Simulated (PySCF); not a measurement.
## Excited-state calculation of C3H12AlNO

The run: excited-state calculation of C3H12AlNO. Method and program: TDDFT PBE0/pcSseg-1, vertical, gas phase, core orbitals frozen in the response (PySCF 2.14.0).

The geometry comes from this level: GFN2-xTB. It belongs to a series of runs on one base structure; here: PBE0/pcSseg-1; 12 states.

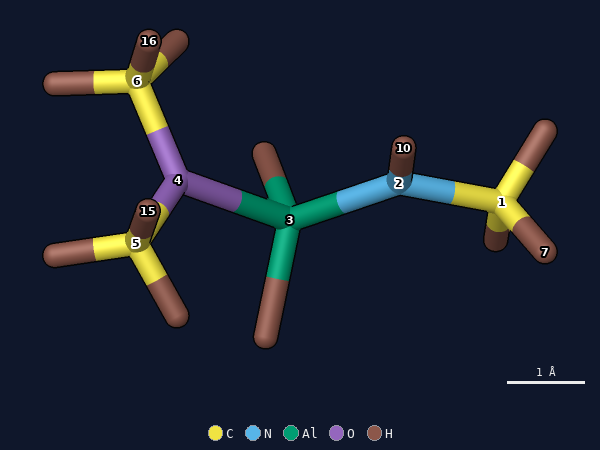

*The structure (stick view, seen at a tilt; atoms are numbered from 1 in the order of the input). Sticks mark near contacts.*

Bond lengths as drawn: Al–H 1.56 Å, Al–N 1.80 Å, Al–O 1.90 Å, C–H 1.09 to 1.10 Å, C–N 1.45 Å, C–O 1.41 Å and H–N 1.02 Å.

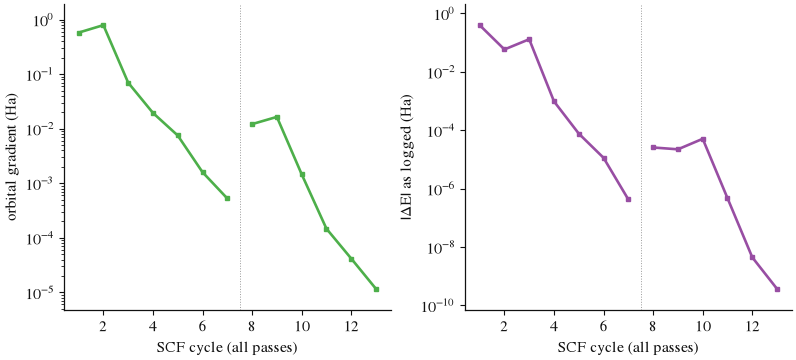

*Convergence of the self-consistent field: orbital gradient and size of the energy change against the SCF cycle. The dotted line marks the change from a coarse to the final integration grid.*

The first 7 cycles use a coarse grid, the final grid takes over at cycle 8, and the field converges after 13 cycles in all.

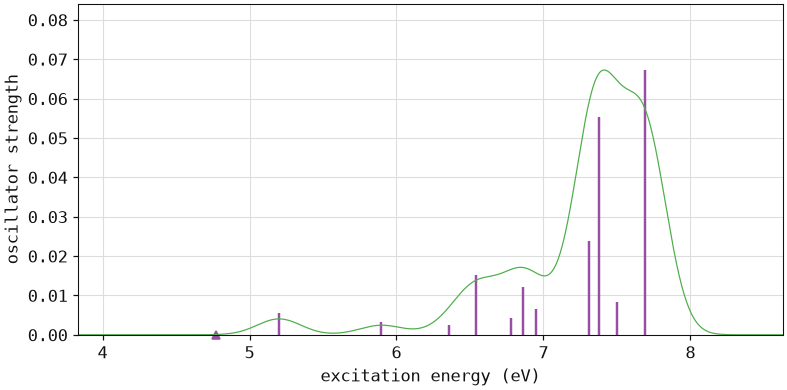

*Computed excitations as sticks (degenerate states added up, dark ones marked on the axis), with a Gaussian envelope of 0.35 eV full width at half maximum, scaled to the tallest.*

Of the 12 states the lowest lies at 4.77 eV (f = 0.000); the strongest line is at 7.69 eV, or 161 nm (f = 0.067).

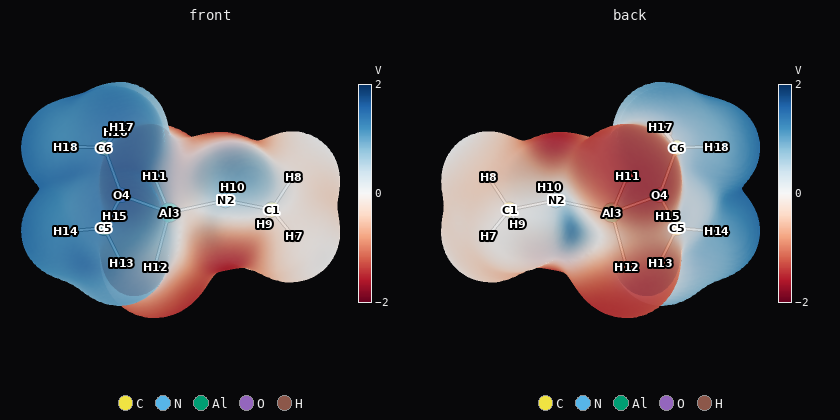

*The electrostatic potential painted on the density surface at 0.002 e/bohr³, seen at a tilt and from behind; the colour scale runs from red (negative) to blue (positive).*

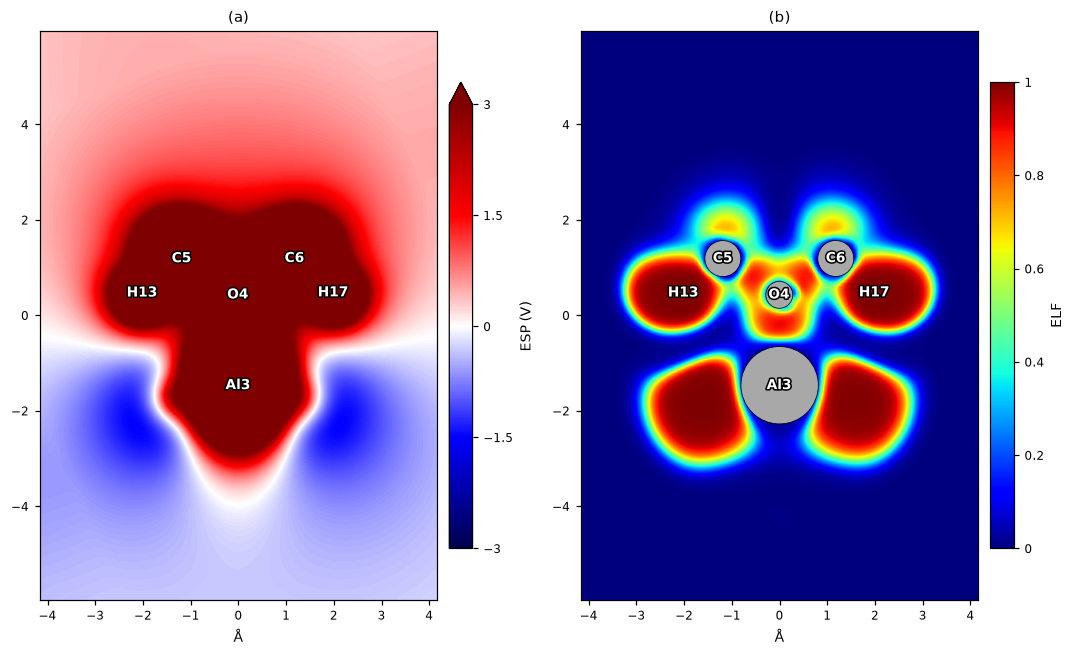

*(a) electrostatic potential; (b) ELF on the plane of atoms O4, C6 and H17. Grey discs, where drawn, cover atomic cores.*

The section cuts through Al, O, C and H sites. C–O (1.41 Å): the ELF peaks at about 0.90 between the atoms (a polar covalent bond). Al–O (1.90 Å): the ELF peaks at about 0.90 in the valence shell of O, 0.6 Å from its nucleus, and is about 0.45 at the midpoint.

The input and output of the run follow.

## Input file
```
{"job": {"kind": "uv", "xc": "PBE0", "basis": "pcSseg-1", "nstates": 12, "ntriplets": 2, "tda": false}, "charge": 0, "multiplicity": 1}
C      2.866612    -0.794769     0.464132
N      1.492182    -0.319380     0.453016
Al     0.499974    -0.413305    -1.046730
O     -1.174973     0.301626    -0.509430
C     -2.190915    -0.487018     0.061165
C     -1.451514     1.680902    -0.534527
H      3.015680    -1.609092     1.182024
H      3.577839     0.003418     0.704219
H      3.102433    -1.171250    -0.530710
H      1.262875     0.033260     1.377428
H      0.827530     0.616265    -2.177187
H      0.005771    -1.833346    -1.477514
H     -1.825919    -1.512925     0.030654
H     -3.116478    -0.405885    -0.517088
H     -2.380453    -0.192418     1.097493
H     -1.600340     2.069590     0.477180
H     -0.579415     2.153083    -0.985388
H     -2.339649     1.887559    -1.139434
```

The first line tells a small driver script what to run in PySCF; the rest is the geometry in Å.

Launched with:
```bash
OMP_NUM_THREADS=1 python <driver script> task.json out
```

## Log
```
coarse grid: 14472 points
cycle   1  E = -493.3758398895  dE =  3.977e-01  |g| = 5.777e-01  |ddm| = 3.471e+00
cycle   2  E = -493.3174037707  dE =  5.844e-02  |g| = 7.927e-01  |ddm| = 1.491e+00
cycle   3  E = -493.4480266526  dE = -1.306e-01  |g| = 6.989e-02  |ddm| = 9.751e-01
cycle   4  E = -493.4489993770  dE = -9.727e-04  |g| = 1.950e-02  |ddm| = 7.503e-02
cycle   5  E = -493.4490760509  dE = -7.667e-05  |g| = 7.520e-03  |ddm| = 1.822e-02
cycle   6  E = -493.4490874032  dE = -1.135e-05  |g| = 1.598e-03  |ddm| = 4.960e-03
cycle   7  E = -493.4490878282  dE = -4.250e-07  |g| = 5.268e-04  |ddm| = 1.592e-03
final grid: 132184 points
cycle   8  E = -493.4906643289  dE = -2.569e-05  |g| = 1.215e-02  |ddm| = 2.135e-02
cycle   9  E = -493.4906421181  dE =  2.221e-05  |g| = 1.647e-02  |ddm| = 1.930e-02
cycle  10  E = -493.4906929925  dE = -5.087e-05  |g| = 1.467e-03  |ddm| = 1.146e-02
cycle  11  E = -493.4906934649  dE = -4.723e-07  |g| = 1.470e-04  |ddm| = 1.180e-03
cycle  12  E = -493.4906934693  dE = -4.444e-09  |g| = 4.169e-05  |ddm| = 1.629e-04
cycle  13  E = -493.4906934697  dE = -3.688e-10  |g| = 1.158e-05  |ddm| = 4.835e-05
converged SCF energy = -493.4906934697

Static polarisability (au): isotropic 68.053, principal 62.302 66.031 75.826

Singlet excitations
state   eV       nm        f      main configurations
  1   4.7698    259.9   0.00001   H->L 0.86, H->L+1 0.13
  2   5.2011    238.4   0.00547   H->L+1 0.74, H->L+2 0.13, H->L 0.10
  3   5.8969    210.3   0.00327   H->L+2 0.83, H->L+1 0.11
  4   6.3562    195.1   0.00254   H->L+3 0.96
  5   6.5436    189.5   0.01509   H->L+4 0.98
  6   6.7798    182.9   0.00420   H->L+5 0.67, H-1->L 0.22
  7   6.8588    180.8   0.01209   H-1->L 0.63, H->L+5 0.18, H-1->L+1 0.10
  8   6.9484    178.4   0.00661   H->L+6 0.76, H->L+8 0.09, H->L+5 0.08
  9   7.3108    169.6   0.02386   H->L+8 0.71, H->L+6 0.14, H->L+10 0.08
 10   7.3790    168.0   0.05530   H->L+7 0.93
 11   7.4991    165.3   0.00836   H-1->L+1 0.83, H-1->L 0.10
 12   7.6929    161.2   0.06726   H-2->L 0.91

Triplet excitations (Tamm-Dancoff, eV): 4.7033 4.9440
```

## Key numbers

```csv
quantity,value
outcome,converged
total energy,−493.490693 hartree
HOMO,−5.27 eV
LUMO,0.66 eV
dipole moment,5.50 D
mean polarisability,68.05 a.u.
lowest singlet excitation,4.77 eV
hardware,"1 CPU thread, shared host"
wall time,42 s
peak memory,0.83 GiB
```

## Notes

Settings chosen away from the usual ones: PBE0/pcSseg-1; 12 states.

Hardware: one thread of Intel Xeon at 2.7 GHz. The machine was shared with other jobs.
